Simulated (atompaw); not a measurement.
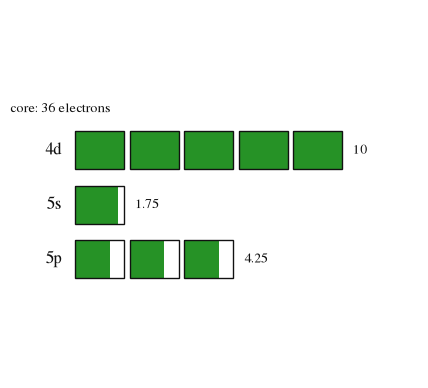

Figure 1. The valence shells of the reference configuration: a box for each of the 2l + 1 orbitals, shaded by the share of the shell that is filled, with the electron count at the right.

# Pseudopotential generation, with input and output: Te

Tellurium (Te, Z = 52), core [Kr], reference valence 4d10 5s1.75 5p4.25, valence charge 16. Level asked for: PAW (atompaw) potential, PBEsol, scalar-relativistic, made with atompaw 4.2.0.5.

## The input
```
Te 52
GGA-PBESOL scalarrelativistic loggrid 1500 logderivrange -5 5 251
5 5 4 0 0 0
5 0 1.75
5 1 4.25
0 0 0
c
c
c
c
v
c
c
c
v
c
v
2
2.00 1.60 1.75 1.35
y
-0.7
n
y
0.15
n
y
-1.3
n
custom rrkj vanderbiltortho sinc
3 1 troulliermartins
2.00
1.65
2.00
2.00
1.20
2.00
```

The lines that ask for output files, and the closing END, are left off the end of the input.

Hardware: 1 CPU thread, shared host.

Launched with:
```bash
atompaw < Te.input > Te.log
```

## The program's output
```
 Completed calculations for Te (AE)

 Exchange-correlation type: GGA, Perdew-Burke-Ernzerhof modified (PBEsol)

 Radial integration grid is logarithmic
 r0 =   1.6774151E-04 h =   8.7225585E-03   n =      1500 rmax =   8.0000000E+01

 Scalar relativistic calculation

 AEatom converged in  32 iterations
   nz     =  52.00
   delta  =       4.679474478553E-16

 All Electron Orbital energies:
  n  l      occupancy      energy
  1  0      2.0000000E+00 -2.3235597E+03
  2  0      2.0000000E+00 -3.5635877E+02
  3  0      2.0000000E+00 -7.0919600E+01
  4  0      2.0000000E+00 -1.2090898E+01
  5  0      1.7500000E+00 -1.1278458E+00
  2  1      6.0000000E+00 -3.1995237E+02
  3  1      6.0000000E+00 -5.9087331E+01
  4  1      6.0000000E+00 -8.4221513E+00
  5  1      4.2500000E+00 -4.4901674E-01
  3  2      1.0000000E+01 -4.1185596E+01
  4  2      1.0000000E+01 -3.0817978E+00

 Total energy
   Total                    :   -13583.00157896357814

 ---
 Completed calculations for Te (SC)

 Exchange-correlation type: GGA, Perdew-Burke-Ernzerhof modified (PBEsol)

 Radial integration grid is logarithmic
 r0 =   1.6774151E-04 h =   8.7225585E-03   n =      1500 rmax =   8.0000000E+01

 Scalar relativistic calculation

 SCatom converged in   4 iterations
   nz     =  52.00
   delta  =       2.228726330226E-16

 Valence Electron Orbital energies:
  n  l      occupancy      energy
   5  0      1.7500000E+00 -1.1278458E+00
   5  1      4.2500000E+00 -4.4901674E-01
   4  2      1.0000000E+01 -3.0817978E+00

 Total energy
   Total                    :   -13583.00157896291421
   Valence                  :     -505.98572146414381

 PAW parameters:
       lmax =            2
         rc =    2.0158195794968972
        irc =         1078
   rc_shape =    1.6067574612453746
    rc_vloc =    1.7532171187566057
    rc_core =    1.3613416489803940
   Vloc: Norm-conserving Troullier-Martins with l= 3;e=   1.0000E+00
   Projector type: RRKJ pseudization + Vanderbilt ortho.
   Sinc^2 compensation charge shape zeroed at   1.6068E+00

 Number of basis functions     6
 No.   n  nodes  l      Energy         Cp coeff         Occ
  1    5    4    0   -0.1127846E+01  0.3326956E+01  0.1750000E+01
  2  999    5    0   -0.7000000E+00  0.5103136E+01  0.0000000E+00
  3    5    3    1   -0.4490167E+00  0.7715955E+03  0.4250000E+01
  4  999    4    1    0.1500000E+00  0.2386217E+03  0.0000000E+00
  5    4    1    2   -0.3081798E+01 -0.8584057E+00  0.1000000E+02
  6  999    2    2   -0.1300000E+01 -0.2143847E+00  0.0000000E+00

 Eigenvalues of overlap operator (in the basis of projectors):
    1       -1.02812256E-01
    2       -5.30010502E-02
    3        6.44738219E-01
    4        1.38262794E+02
    5        1.44591490E+03
    6        2.50486117E+03

The overlap operator has at least one negative eigenvalue!
It might be not positive definite...
Program is stopping.
This probably means that your projectors are too similar
or that your PAW basis is incomplete.
Advice: try to change your input parameters (f.i. : reference energies).
```

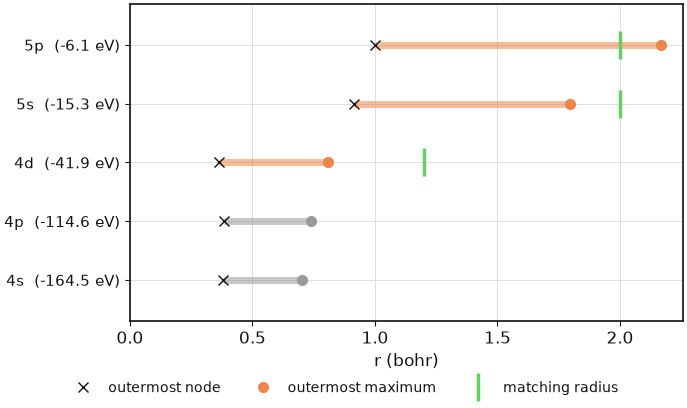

Figure 2. Outer shells of the all-electron reference atom: each bar runs from the outermost node (or the nucleus) to the outermost maximum of u(r); the tick is the radius chosen for the pseudo-wave. Shells without a tick have no pseudo-wave of their own. Levels, nodes and maxima are from ld1.x, scalar-relativistic.

- Radii against the shells: 4d: 1.20 bohr, outside the maximum; 5s: 2.00 bohr, outside the maximum; 5p: 2.00 bohr, between node and maximum.

## Outcome

```
 quantity                value
  outcome  ended with an error
wall time                2.6 s
```

## Diagnosis

The generator stopped with the message “atompaw: The overlap operator has at least one negative eigenvalue!”. In words: the overlap operator built from these waves and projectors is not positive definite.
